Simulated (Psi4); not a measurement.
# P2 (SMILES P#P) at M05/cc-pVDZ-F12

What is the energy difference between two shapes of P2 at M05/cc-pVDZ-F12? 

The calculation is run with Psi4 1.11.

2 further runs of the same task are left out: 1 that didn't finish, 1 set aside as unsound or not needed.

### 1 Starting point

P2 has 2 atoms, charge 0, and is taken as a singlet. As SMILES, `P#P`. The bond length is the measured one.

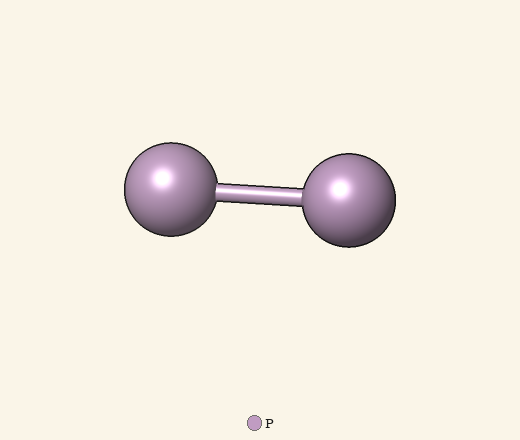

Viewed from a chosen angle; phosphorus pink.

### 2 The energy at M05/cc-pVDZ-F12

File calc.py:

```python
import psi4

psi4.set_memory('1600 MB')
psi4.set_num_threads(1)
psi4.core.set_output_file('run.log', False)

geom = psi4.geometry("""
0 1
P      0.000000     0.000000     0.000000
P      0.000000     0.000000     1.893400
""")

psi4.set_options(dict(basis='cc-pVDZ-F12', scf_type='pk'))

energy_value = psi4.energy('m05', molecule=geom)
print(f'total energy {energy_value:.8f} hartree = {energy_value * 27.211386:.5f} eV')
for k, v in sorted(psi4.core.scalar_variables().items()):
    print(f'{k:45s} {v:18.10f}')
```

The run is started by

```
$ python calc.py
```

run.log:

```text
=> Loading Basis Set <=

    Name: CC-PVDZ-F12
    Role: ORBITAL
    Keyword: BASIS

         ---------------------------------------------------------
                                   SCF
                              RKS Reference
                        1 Threads,   1525 MiB Core
         ---------------------------------------------------------

  ==> Geometry <==

    Molecular point group: d2h
    Full point group: D_inf_h

    Geometry (in Angstrom), charge = 0, multiplicity = 1:

       Center              X                  Y                   Z               Mass
    ------------   -----------------  -----------------  -----------------  -----------------
         P            0.000000000000     0.000000000000    -0.946700000000    30.973761998420
         P            0.000000000000     0.000000000000     0.946700000000    30.973761998420

  Running in d2h symmetry.

  Rotational constants: A = ************  B =      0.30363  C =      0.30363 [cm^-1]
  Rotational constants: A = ************  B =   9102.66359  C =   9102.66359 [MHz]
  Nuclear repulsion =   62.884162036944140

  Charge       = 0
  Multiplicity = 1
  Electrons    = 30
  Nalpha       = 15
  Nbeta        = 15

  ==> Algorithm <==

  SCF Algorithm Type is PK.
  DIIS enabled.
  MOM disabled.
  Fractional occupation disabled.
  Guess Type is SAD.
  Energy threshold   = 1.00e-06
  Density threshold  = 1.00e-06
  Integral threshold = 1.00e-12

  ==> Primary Basis <==

  Basis Set: CC-PVDZ-F12
    Blend: CC-PVDZ-F12
    Number of shells: 30
    Number of basis functions: 78
    Number of Cartesian functions: 84
    Spherical Harmonics?: true
    Max angular momentum: 2

  ==> DFT Potential <==

   => LibXC <=

    Version 7.1.2

   => Composite Functional: M05 <=

    Deriv               =              1
    GGA                 =           TRUE
    Meta                =           TRUE

    Exchange Hybrid     =           TRUE
    MP2 Hybrid          =          FALSE

   => Exchange Functionals <=

    1.0000   XC_HYB_MGGA_X_M05

   => Exact (HF) Exchange <=

    0.2800               HF

   => Correlation Functionals <=

    1.0000    XC_MGGA_C_M05

   => LibXC Density Thresholds  <==

    XC_MGGA_C_M05:  1.00E-15
    XC_HYB_MGGA_X_M05:  1.00E-15

   => Molecular Quadrature <=

    Radial Scheme          =       TREUTLER
    Pruning Scheme         =           NONE
    Nuclear Scheme         =       TREUTLER

    Blocking Scheme        =         OCTREE
    BS radius alpha        =              1
    Pruning alpha          =              1
    Radial Points          =             75
    Spherical Points       =            302
    Total Points           =          44132
    Total Blocks           =            422
    Max Points             =            255
    Max Functions          =             78
    Weights Tolerance      =       1.00E-15

  ==> Integral Setup <==

  Using in-core PK algorithm.
   Calculation information:
      Number of atoms:                   2
      Number of AO shells:              30
      Number of primitives:            130
      Number of atomic orbitals:        84
      Number of basis functions:        78

      Integral cutoff                 1.00e-12
      Number of threads:                 1

  Performing in-core PK
  Using 9495642 doubles for integral storage.
  We computed 108267 shell quartets total.
  Whereas there are 108345 unique shell quartets.

  ==> DiskJK: Disk-Based J/K Matrices <==

    J tasked:                  Yes
    K tasked:                  Yes
    wK tasked:                  No
    Memory [MiB]:              928
    Schwarz Cutoff:          1E-12

  Cached 100.0% of DFT collocation blocks in 0.211 [GiB].

  Minimum eigenvalue in the overlap matrix is 2.5871714371E-03.
  Reciprocal condition number of the overlap matrix is 5.6827860297E-04.
    Using symmetric orthogonalization.

  ==> Pre-Iterations <==

  SCF Guess: Superposition of Atomic Densities via on-the-fly atomic UHF (no occupation information).

   -------------------------
    Irrep   Nso     Nmo
   -------------------------
     Ag        18      18
     B1g        3       3
     B2g        9       9
     B3g        9       9
     Au         3       3
     B1u       18      18
     B2u        9       9
     B3u        9       9
   -------------------------
    Total      78      78
   -------------------------

  ==> Iterations <==

                        Total Energy        Delta E     RMS |[F,P]|

   @RKS iter SAD:  -682.34607755786510   -6.82346e+02   0.00000e+00
   @RKS iter   1:  -682.68004514304880   -3.33968e-01   1.30228e-02 ADIIS/DIIS
   @RKS iter   2:  -682.69823019464752   -1.81851e-02   9.38733e-03 ADIIS/DIIS
   @RKS iter   3:  -682.73640913857173   -3.81789e-02   1.23326e-03 ADIIS/DIIS
   @RKS iter   4:  -682.73701484997639   -6.05711e-04   6.19589e-05 DIIS
   @RKS iter   5:  -682.73701616114136   -1.31116e-06   6.73373e-06 DIIS
   @RKS iter   6:  -682.73701618716223   -2.60209e-08   1.72298e-06 DIIS
   @RKS iter   7:  -682.73701618861685   -1.45462e-09   5.70528e-08 DIIS
  Energy and wave function converged.

  ==> Post-Iterations <==

   Electrons on quadrature grid:
      Ntotal   =   30.0000027784 ; deviation = 2.778e-06

    Orbital Energies [Eh]
    ---------------------

    Doubly Occupied:

       1B1u  -77.169440     1Ag   -77.169438     2Ag    -6.652054
       2B1u   -6.651618     1B3u   -4.768091     1B2u   -4.768091
       1B3g   -4.767913     1B2g   -4.767913     3Ag    -4.766516
       3B1u   -4.764628     4Ag    -0.692383     4B1u   -0.481773
       2B3u   -0.298912     2B2u   -0.298912     5Ag    -0.296564

    Virtual:

       2B3g   -0.091314     2B2g   -0.091314     5B1u    0.018386
       6Ag     0.026713     3B2u    0.045312     3B3u    0.045312
       7Ag     0.058461     3B3g    0.083572     3B2g    0.083572
       6B1u    0.108308     7B1u    0.150943     8Ag     0.227042
       1B1g    0.227070     4B3u    0.234164     4B2u    0.234164
       9Ag     0.257135     5B3u    0.370059     5B2u    0.370059
       8B1u    0.372786     1Au     0.372805     4B2g    0.395181
       4B3g    0.395181     9B1u    0.404980    10Ag     0.431072
       5B3g    0.585087     5B2g    0.585087    10B1u    0.629605
      11Ag     0.632046    11B1u    0.853495    12Ag     1.194264
       2B1g    1.232466    13Ag     1.232523     6B3u    1.252747
       6B2u    1.252747     2Au     1.286434    12B1u    1.286465
       6B2g    1.346400     6B3g    1.346400     7B3u    1.460899
       7B2u    1.460899    14Ag     1.494973    13B1u    1.499258
       7B2g    1.505440     7B3g    1.505440    14B1u    1.612869
      15Ag     3.076374    15B1u    3.569845    16Ag     6.294092
       8B3u    6.342915     8B2u    6.342915     3B1g    6.360972
      17Ag     6.360974    16B1u    6.393969     3Au     6.393971
       8B2g    6.492470     8B3g    6.492470    17B1u    6.743374
      18B1u   17.983231     9B3g   18.003892     9B2g   18.003892
       9B3u   18.007566     9B2u   18.007566    18Ag    18.031765

    Final Occupation by Irrep:
             Ag   B1g   B2g   B3g    Au   B1u   B2u   B3u
    DOCC [     5,    0,    1,    1,    0,    4,    2,    2 ]
    NA   [     5,    0,    1,    1,    0,    4,    2,    2 ]
    NB   [     5,    0,    1,    1,    0,    4,    2,    2 ]

  @RKS Final Energy:  -682.73701618861685

   => Energetics <=

    Nuclear Repulsion Energy =             62.8841620369441401
    One-Electron Energy =               -1069.2746160309613970
    Two-Electron Energy =                 357.4499558722815209
    DFT Exchange-Correlation Energy =     -33.7965180668811414
    Empirical Dispersion Energy =           0.0000000000000000
    VV10 Nonlocal Energy =                  0.0000000000000000
    Total Energy =                       -682.7370161886168489

Computation Completed

Properties will be evaluated at   0.000000,   0.000000,   0.000000 [a0]

Properties computed using the SCF density matrix

 Multipole Moments:

 ------------------------------------------------------------------------------------
     Multipole            Electronic (a.u.)      Nuclear  (a.u.)        Total (a.u.)
 ------------------------------------------------------------------------------------

 L = 1.  Multiply by 2.5417464519 to convert [e a0] to [Debye]
 Dipole X            :          0.0000000            0.0000000            0.0000000
 Dipole Y            :          0.0000000            0.0000000            0.0000000
 Dipole Z            :          0.0000000            0.0000000            0.0000000
 Magnitude           :                                                    0.0000000

 ------------------------------------------------------------------------------------

	total time  =          7 seconds =       0.12 minutes
```

Standard output:

```text
total energy -682.73701619 hartree = -18578.22048 eV
CURRENT ENERGY                                   -682.7370161886
CURRENT REFERENCE ENERGY                         -682.7370161886
DD SOLVATION ENERGY                                 0.0000000000
DFT FUNCTIONAL TOTAL ENERGY                      -682.7370161886
DFT TOTAL ENERGY                                 -682.7370161886
DFT VV10 ENERGY                                     0.0000000000
DFT XC ENERGY                                     -33.7965180669
GRID ELECTRONS ALPHA                               15.0000013892
GRID ELECTRONS BETA                                15.0000013892
GRID ELECTRONS TOTAL                               30.0000027784
NUCLEAR REPULSION ENERGY                           62.8841620369
ONE-ELECTRON ENERGY                             -1069.2746160310
PCM POLARIZATION ENERGY                             0.0000000000
PE ENERGY                                           0.0000000000
SCF ITERATION ENERGY                             -682.7370161886
SCF ITERATIONS                                      7.0000000000
SCF TOTAL ENERGY                                 -682.7370161886
TWO-ELECTRON ENERGY                               357.4499558723
XC GRID RADIAL POINTS                              75.0000000000
XC GRID SPHERICAL POINTS                          302.0000000000
XC GRID TOTAL POINTS                            44132.0000000000
```

Wall time 8.4 s (1 thread of AMD EPYC 7R43 (Zen 3), shared host); peak memory 0.66 GiB.

### 3 The distorted shape

File calc.py:

```python
import psi4

psi4.set_memory('1600 MB')
psi4.set_num_threads(1)
psi4.core.set_output_file('psi4.out', False)

m = psi4.geometry("""
0 1
P
P 1 1.899804
""")

psi4.set_options(dict(basis='cc-pVDZ-F12', scf_type='pk'))

e, wfn = psi4.energy('m05', return_wfn=True)
print('E =', round(e, 9))
for k, v in sorted(psi4.core.scalar_variables().items()):
    print(f'{k:45s} {v:18.10f}')
```

The run is started by

```
$ python calc.py
```

psi4.out:

```text
=> Loading Basis Set <=

    Name: CC-PVDZ-F12
    Role: ORBITAL
    Keyword: BASIS

         ---------------------------------------------------------
                                   SCF
                              RKS Reference
                        1 Threads,   1525 MiB Core
         ---------------------------------------------------------

  ==> Geometry <==

    Molecular point group: d2h
    Full point group: D_inf_h

    Geometry (in Angstrom), charge = 0, multiplicity = 1:

       Center              X                  Y                   Z               Mass
    ------------   -----------------  -----------------  -----------------  -----------------
         P            0.000000000000     0.000000000000    -0.949902000000    30.973761998420
         P            0.000000000000     0.000000000000     0.949902000000    30.973761998420

  Running in d2h symmetry.

  Rotational constants: A = ************  B =      0.30159  C =      0.30159 [cm^-1]
  Rotational constants: A = ************  B =   9041.39915  C =   9041.39915 [MHz]
  Nuclear repulsion =   62.672187447099802

  Charge       = 0
  Multiplicity = 1
  Electrons    = 30
  Nalpha       = 15
  Nbeta        = 15

  ==> Algorithm <==

  SCF Algorithm Type is PK.
  DIIS enabled.
  MOM disabled.
  Fractional occupation disabled.
  Guess Type is SAD.
  Energy threshold   = 1.00e-06
  Density threshold  = 1.00e-06
  Integral threshold = 1.00e-12

  ==> Primary Basis <==

  Basis Set: CC-PVDZ-F12
    Blend: CC-PVDZ-F12
    Number of shells: 30
    Number of basis functions: 78
    Number of Cartesian functions: 84
    Spherical Harmonics?: true
    Max angular momentum: 2

  ==> DFT Potential <==

   => LibXC <=

    Version 7.1.2

   => Composite Functional: M05 <=

    Deriv               =              1
    GGA                 =           TRUE
    Meta                =           TRUE

    Exchange Hybrid     =           TRUE
    MP2 Hybrid          =          FALSE

   => Exchange Functionals <=

    1.0000   XC_HYB_MGGA_X_M05

   => Exact (HF) Exchange <=

    0.2800               HF

   => Correlation Functionals <=

    1.0000    XC_MGGA_C_M05

   => LibXC Density Thresholds  <==

    XC_MGGA_C_M05:  1.00E-15
    XC_HYB_MGGA_X_M05:  1.00E-15

   => Molecular Quadrature <=

    Radial Scheme          =       TREUTLER
    Pruning Scheme         =           NONE
    Nuclear Scheme         =       TREUTLER

    Blocking Scheme        =         OCTREE
    BS radius alpha        =              1
    Pruning alpha          =              1
    Radial Points          =             75
    Spherical Points       =            302
    Total Points           =          44132
    Total Blocks           =            422
    Max Points             =            256
    Max Functions          =             78
    Weights Tolerance      =       1.00E-15

  ==> Integral Setup <==

  Using in-core PK algorithm.
   Calculation information:
      Number of atoms:                   2
      Number of AO shells:              30
      Number of primitives:            130
      Number of atomic orbitals:        84
      Number of basis functions:        78

      Integral cutoff                 1.00e-12
      Number of threads:                 1

  Performing in-core PK
  Using 9495642 doubles for integral storage.
  We computed 108263 shell quartets total.
  Whereas there are 108345 unique shell quartets.

  ==> DiskJK: Disk-Based J/K Matrices <==

    J tasked:                  Yes
    K tasked:                  Yes
    wK tasked:                  No
    Memory [MiB]:              928
    Schwarz Cutoff:          1E-12

  Cached 100.0% of DFT collocation blocks in 0.211 [GiB].

  Minimum eigenvalue in the overlap matrix is 2.6274901073E-03.
  Reciprocal condition number of the overlap matrix is 5.7771877806E-04.
    Using symmetric orthogonalization.

  ==> Pre-Iterations <==

  SCF Guess: Superposition of Atomic Densities via on-the-fly atomic UHF (no occupation information).

   -------------------------
    Irrep   Nso     Nmo
   -------------------------
     Ag        18      18
     B1g        3       3
     B2g        9       9
     B3g        9       9
     Au         3       3
     B1u       18      18
     B2u        9       9
     B3u        9       9
   -------------------------
    Total      78      78
   -------------------------

  ==> Iterations <==

                        Total Energy        Delta E     RMS |[F,P]|

   @RKS iter SAD:  -682.33903518778584   -6.82339e+02   0.00000e+00
   @RKS iter   1:  -682.68081737595594   -3.41782e-01   1.29460e-02 DIIS/ADIIS
   @RKS iter   2:  -682.69893812248631   -1.81207e-02   9.29575e-03 DIIS/ADIIS
   @RKS iter   3:  -682.73634627203114   -3.74081e-02   1.23353e-03 DIIS/ADIIS
   @RKS iter   4:  -682.73695344838529   -6.07176e-04   6.10814e-05 DIIS
   @RKS iter   5:  -682.73695472945235   -1.28107e-06   6.62971e-06 DIIS
   @RKS iter   6:  -682.73695475451427   -2.50619e-08   1.67497e-06 DIIS
   @RKS iter   7:  -682.73695475588829   -1.37402e-09   5.59185e-08 DIIS
  Energy and wave function converged.

  ==> Post-Iterations <==

   Electrons on quadrature grid:
      Ntotal   =   30.0000028557 ; deviation = 2.856e-06

    Orbital Energies [Eh]
    ---------------------

    Doubly Occupied:

       1B1u  -77.170286     1Ag   -77.170285     2Ag    -6.652629
       2B1u   -6.652210     1B3u   -4.768697     1B2u   -4.768697
       1B2g   -4.768526     1B3g   -4.768526     3Ag    -4.767063
       3B1u   -4.765249     4Ag    -0.691344     4B1u   -0.482492
       2B2u   -0.298297     2B3u   -0.298297     5Ag    -0.296649

    Virtual:

       2B3g   -0.091988     2B2g   -0.091988     5B1u    0.018042
       6Ag     0.026678     3B3u    0.045372     3B2u    0.045372
       7Ag     0.058469     3B2g    0.083450     3B3g    0.083450
       6B1u    0.107148     7B1u    0.150758     8Ag     0.227412
       1B1g    0.227440     4B3u    0.233905     4B2u    0.233905
       9Ag     0.257464     5B3u    0.369962     5B2u    0.369962
       8B1u    0.372092     1Au     0.372110     4B3g    0.394894
       4B2g    0.394894     9B1u    0.404356    10Ag     0.431234
       5B2g    0.583458     5B3g    0.583458    10B1u    0.629295
      11Ag     0.630515    11B1u    0.850746    12Ag     1.198810
       2B1g    1.232376    13Ag     1.232435     6B3u    1.254159
       6B2u    1.254159     2Au     1.286217    12B1u    1.286250
       6B2g    1.345345     6B3g    1.345345     7B3u    1.460788
       7B2u    1.460788    13B1u    1.494744    14Ag     1.495562
       7B2g    1.505278     7B3g    1.505278    14B1u    1.611394
      15Ag     3.073926    15B1u    3.563503    16Ag     6.293595
       8B3u    6.344294     8B2u    6.344294     3B1g    6.360698
      17Ag     6.360703     3Au     6.393267    16B1u    6.393268
       8B2g    6.489816     8B3g    6.489816    17B1u    6.738438
      18B1u   17.982604     9B2g   18.003311     9B3g   18.003311
       9B3u   18.006812     9B2u   18.006812    18Ag    18.031085

    Final Occupation by Irrep:
             Ag   B1g   B2g   B3g    Au   B1u   B2u   B3u
    DOCC [     5,    0,    1,    1,    0,    4,    2,    2 ]
    NA   [     5,    0,    1,    1,    0,    4,    2,    2 ]
    NB   [     5,    0,    1,    1,    0,    4,    2,    2 ]

  @RKS Final Energy:  -682.73695475588829

   => Energetics <=

    Nuclear Repulsion Energy =             62.6721874470998017
    One-Electron Energy =               -1068.8424457155624623
    Two-Electron Energy =                 357.2273678408021169
    DFT Exchange-Correlation Energy =     -33.7940643282276483
    Empirical Dispersion Energy =           0.0000000000000000
    VV10 Nonlocal Energy =                  0.0000000000000000
    Total Energy =                       -682.7369547558882914

Computation Completed

Properties will be evaluated at   0.000000,   0.000000,   0.000000 [a0]

Properties computed using the SCF density matrix

 Multipole Moments:

 ------------------------------------------------------------------------------------
     Multipole            Electronic (a.u.)      Nuclear  (a.u.)        Total (a.u.)
 ------------------------------------------------------------------------------------

 L = 1.  Multiply by 2.5417464519 to convert [e a0] to [Debye]
 Dipole X            :          0.0000000            0.0000000            0.0000000
 Dipole Y            :          0.0000000            0.0000000            0.0000000
 Dipole Z            :          0.0000000            0.0000000            0.0000000
 Magnitude           :                                                    0.0000000

 ------------------------------------------------------------------------------------

	total time  =          6 seconds =       0.10 minutes
```

On the terminal:

```text
E = -682.736954756
CURRENT ENERGY                                   -682.7369547559
CURRENT REFERENCE ENERGY                         -682.7369547559
DD SOLVATION ENERGY                                 0.0000000000
DFT FUNCTIONAL TOTAL ENERGY                      -682.7369547559
DFT TOTAL ENERGY                                 -682.7369547559
DFT VV10 ENERGY                                     0.0000000000
DFT XC ENERGY                                     -33.7940643282
GRID ELECTRONS ALPHA                               15.0000014278
GRID ELECTRONS BETA                                15.0000014278
GRID ELECTRONS TOTAL                               30.0000028557
NUCLEAR REPULSION ENERGY                           62.6721874471
ONE-ELECTRON ENERGY                             -1068.8424457156
PCM POLARIZATION ENERGY                             0.0000000000
PE ENERGY                                           0.0000000000
SCF ITERATION ENERGY                             -682.7369547559
SCF ITERATIONS                                      7.0000000000
SCF TOTAL ENERGY                                 -682.7369547559
TWO-ELECTRON ENERGY                               357.2273678408
XC GRID RADIAL POINTS                              75.0000000000
XC GRID SPHERICAL POINTS                          302.0000000000
XC GRID TOTAL POINTS                            44132.0000000000
```

Wall time 7.8 s (1 thread of AMD EPYC 7R43 (Zen 3), shared host); peak memory 0.66 GiB.

### 4 What came out

At M05/cc-pVDZ-F12:

```
                              quantity          value
             first shape: total energy  -682.73702 Eh
            first shape: dipole moment         0.00 D
              first shape: HOMO energy       -8.07 eV
              first shape: LUMO energy       -2.48 eV
            first shape: HOMO–LUMO gap        5.59 eV
         distorted shape: total energy  -682.73695 Eh
        distorted shape: dipole moment         0.00 D
          distorted shape: HOMO energy       -8.07 eV
          distorted shape: LUMO energy       -2.50 eV
        distorted shape: HOMO–LUMO gap        5.57 eV
energy change with the atoms displaced       0.002 eV
```

**Reading.** With the atoms displaced the energy rises by 0.00 eV (0.0 kcal/mol). The first shape isn't relaxed at this level, so the change isn't measured from a minimum.
